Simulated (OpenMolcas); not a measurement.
# Geometry relaxation of GaCl (part 1 of 3)

System: GaCl, SMILES [Cl][Ga].
Method: CASSCF/ANO-RCC-VDZP, DKH2 (OpenMolcas 26.06).

The geometry comes from this level: PBE0-D4/def2-TZVP.

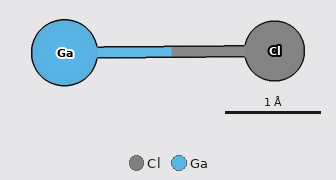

**Figure 1.** The starting structure (ball-and-stick view, seen on its broad side). Sticks mark near contacts.

Summary

- outcome: converged
- total energy: −2403.166970 hartree
- CASSCF energy: −2403.166970 hartree
- basis functions: 45
- hardware: 1 thread of Intel Xeon (Granite Rapids), 64 GiB of memory available, shared host
- wall time: 41 s
- peak memory: 0.43 GiB

The input
```
&GATEWAY
  Coord = geom.xyz
  Basis = ANO-RCC-VDZP
  Group = NoSym
>>> COPY $CurrDir/step2.RasOrb $Project.RasOrb
>>> EXPORT MOLCAS_MAXITER=40
>>> Do While

&SEWARD

&RASSCF
  FileOrb = $Project.RasOrb
  Spin = 1
  Nactel = 4 0 0
  Inactive = 22
  Ras2 = 4
  OrbListing = Nothing

&SLAPAF
>>> EndDo
```

File geom.xyz
```
2

Cl     0.000000     0.000000    -0.023560
Ga     0.000000     0.000000     2.192160
```

Command:
```bash
export MOLCAS_MEM=1860
pymolcas step3.input > step3.log
```

Log
```
--- Start Module: gateway ---

                                              &GATEWAY

                       available to each process: 1.9 GB of memory, 1 thread

++    Symmetry information:
      ---------------------

                    Character Table for C1

                             E
                    a        1  x, y, xy, Rz, z, xz, Ry, yz, Rx, I
--

++    Basis set information:
      ----------------------

      Basis set label: CL.ANO-RCC...4S3P1D.

      Electronic valence basis set:
      ------------------
      Associated Effective Charge  17.000000 au
      Associated Actual Charge     17.000000 au
      Nuclear Model: Point charge

      Shell  nPrim  nBasis  Cartesian Spherical Contaminant
         s      17       4        X
         p      12       3        X
         d       5       1                 X

      Basis set label: GA.ANO-RCC...5S4P2D.

      Electronic valence basis set:
      ------------------
      Associated Effective Charge  31.000000 au
      Associated Actual Charge     31.000000 au
      Nuclear Model: Point charge

      Shell  nPrim  nBasis  Cartesian Spherical Contaminant
         s      20       5        X
         p      17       4        X
         d      11       2                 X
--

++    Molecular structure info:
      -------------------------

                    ************************************************
                    **** Cartesian Coordinates / bohr, angstrom ****
                    ************************************************

     Center  Label                x              y              z                     x              y              z
        1      CL1              0.000000       0.000000      -0.044522              0.000000       0.000000      -0.023560
        2      GA2              0.000000       0.000000       4.142582              0.000000       0.000000       2.192160
--

            Nuclear Potential Energy            125.86264959 au

--- Stop Module: gateway /rc=_RC_ALL_IS_WELL_ ---

>>> COPY step2.RasOrb step3.RasOrb

>>> EXPORT MOLCAS_MAXITER = 40

--- Start Module: seward ---

                                              &SEWARD

                       available to each process: 1.9 GB of memory, 1 thread

               SEWARD will generate:
                  Multipole Moment integrals up to order  2
                  Kinetic Energy integrals
                  Nuclear Attraction integrals (point charge)
                  One-Electron Hamiltonian integrals
                  Velocity integrals
                  Relativistic Douglas-Kroll-Hess integrals:
                    - Parametrization         : EXP
                    - DKH order of Hamiltonian: 2
                    - DKH order of Properties : 0
                         - multipole moment operators
                         - electric potential operators
                         - contact operators
                  Orbital angular momentum around (  0.0000   0.0000   2.7333 )
                  Velocity quadrupole around (  0.0000   0.0000   2.7333 )
                  Atomic mean-field integrals
                  Two-Electron Repulsion integrals

                   Integrals are discarded if absolute value <: 1.00E-14
                   Integral cutoff threshold is set to       <: 1.00E-16

            Nuclear Potential Energy            125.86264959 au

      Basis set specifications :
      Symmetry species         a
      Basis functions           45

--- Stop Module: seward /rc=_RC_ALL_IS_WELL_ ---
--- Module seward spent 2 seconds ---

--- Start Module: rasscf ---

                                              &RASSCF

                       available to each process: 1.9 GB of memory, 1 thread

      Header of the ONEINT file:
      --------------------------

      OrdInt status: non-squared

      Cartesian coordinates in angstrom:
      -----------------------------------------------------
      No.  Label        X            Y            Z
      -----------------------------------------------------
       1   CL1        0.00000000   0.00000000  -0.02356000
       2   GA2        0.00000000   0.00000000   2.19216000
      -----------------------------------------------------
      Nuclear repulsion energy =  125.86264959

++    Wave function specifications:
      -----------------------------

      Number of closed shell electrons          44
      Number of electrons in active shells       4
      Max number of holes in RAS1 space          0
      Max nr of electrons in RAS3 space          0
      Number of inactive orbitals               22
      Number of active orbitals                  4
      Number of secondary orbitals              19
      Spin quantum number                      0.0
      State symmetry                             1
--

++    Orbital specifications:
      -----------------------

      Symmetry species                           1
                                                 a
      Frozen orbitals                            0
      Inactive orbitals                         22
      Active orbitals                            4
      RAS1 orbitals                              0
      RAS2 orbitals                              4
      RAS3 orbitals                              0
      Secondary orbitals                        19
      Deleted orbitals                           0
      Number of basis functions                 45
--

++    CI expansion specifications:
      ----------------------------

      Number of CSFs                            20
      Number of spin combinations               21
      Number of determinants                    36
      Number of root(s) required                 1
      Root chosen for geometry opt.              1
      CI root used                               1

      highest root included in the CI            1
      max. size of the explicit Hamiltonian     20
--

++    Optimization specifications:
      ----------------------------

      RASSCF algorithm: Conventional
      Maximum number of macro iterations       200
      Maximum number of SX iterations          100
      Threshold for RASSCF energy            1.000E-08
      Threshold for max MO rotation          1.000E-01
      Threshold for max BLB element          1.000E-04
      Level shift parameter                  5.000E-01
      Make Quasi-Newton update
--

      The MO-coefficients are taken from the file:
      step3.RasOrb
      Title: RASSCF average (pseudo-natural) orbitals

      Total molecular charge    0.00

      ************************************************************************************************************************
      *                                            Wave function control section                                             *
      ************************************************************************************************************************

                                         RASSCF iterations: Energy and convergence statistics
                                         ----------------------------------------------------

          iter iter root      energy       change     param      element    value   shift minimum  type update hh:mm:ss
 Nr of preliminary CI iterations:   1
      Total energies have been shifted. Add                -2000.00 au
        1   1    3    1  -403.16635926    0.00E+00   1.56E-05   24  35 1  1.65E-06   0.09   0.00    SX    NO    0:00:00
        2   1    3    1  -403.16635926   -3.87E-11  -1.73E-05   24  43 1  1.27E-06   0.09   0.00    SX    NO    0:00:00
        3   1    3    1  -403.16635926   -2.73E-12   1.59E-05   16  42 1  6.92E-07   0.09   0.00    SX    NO    0:00:00
        4   1    3    1  -403.16635926   -2.73E-12  -1.37E-05   24  43 1  5.59E-07   0.09   0.00    SX    NO    0:00:00
      Convergence after  4 iterations
        5   1    3    1  -403.16635926    3.18E-12  -1.37E-05   16  42 1  4.13E-07   0.09   0.00    SX    NO    0:00:00

      ************************************************************************************************************************
                                                      Wave function printout:
                       occupation of active orbitals, and spin coupling of open shells (u,d: Spin up or down)
      ************************************************************************************************************************

      Note: transformation to natural orbitals
      has been made, which may change the order of the CSFs.

      printout of CI-coefficients larger than  0.05 for root  1
      energy=   -2403.166359
      conf/sym  1111     Coeff  Weight
             1  2200  -0.98694 0.97405
            12  0220   0.14422 0.02080
            14  0202   0.06738 0.00454

      Natural orbitals and occupation numbers for root  1
      sym 1:   1.948745   1.999342   0.042219   0.009694

      ************************************************************************************************************************
      *                                                    Final results                                                     *
      ************************************************************************************************************************

++    Final optimization conditions:
      ------------------------------

      Average CI energy                           -2403.16635926
      RASSCF energy for state  1                  -2403.16635926
      Super-CI energy                                -0.00000000
      RASSCF energy change                            0.00000000
      Max change in MO coefficients               1.370E-05
      Max non-diagonal density matrix element    -1.371E-05
      Maximum BLB matrix element                  4.125E-07
      (orbital pair  16,  42 in symmetry   1)
      Norm of electronic gradient            1.038E-06
--

      Final state energy(ies):
      ------------------------

::    RASSCF root number  1 Total energy:  -2403.16635926
      Von Neumann Entropy (Root   1) =  0.19173

      Mulliken population analysis for root number:  1
      -----------------------------------------------

++    Molecular charges:
      ------------------

      Mulliken charges per centre
      ---------------------------

                CL1     GA2
      Total   17.6156 30.3844

      N-E     -0.6156  0.6156

      Total electronic charge=   48.000000

      Total            charge=   -0.000000
--

      Expectation values of various properties for root number:  1
      -----------------------------------------------------------

++    Molecular properties:
      ---------------------

      Charge (e):
                      =   -0.0000
      Dipole Moment (debye):
      Origin of the operator (angstrom)=    0.0000    0.0000    1.4464
                   X= -4.0239E-09               Y=  1.7049E-10               Z=  3.3437E+00           Total=  3.3437E+00
      Quadrupole Moment (debye*angstrom):
      Origin of the operator (angstrom)=    0.0000    0.0000    1.4464
                  XX= -2.7732E+01              XY=  6.6046E-03              XZ=  2.4812E-09              YY= -2.7553E+01
                  YZ= -6.9368E-11              ZZ= -3.4831E+01
      In traceless form (debye*angstrom)
                  XX=  3.4607E+00              XY=  9.9069E-03              XZ=  3.7219E-09              YY=  3.7281E+00
                  YZ= -1.0405E-10              ZZ= -7.1889E+00
--

      LoProp population analysis for root number:  1
      -----------------------------------------------

++    LoProp analysis:
      ----------------

++    Static properties:
      ------------------

      LoProp Charges per center

                   CL1      GA2
      Nuclear     17.0000  31.0000
      Electronic -17.4116 -30.5884

      Total       -0.4116   0.4116
--

      Natural Bond Order analysis for root number:  1
```
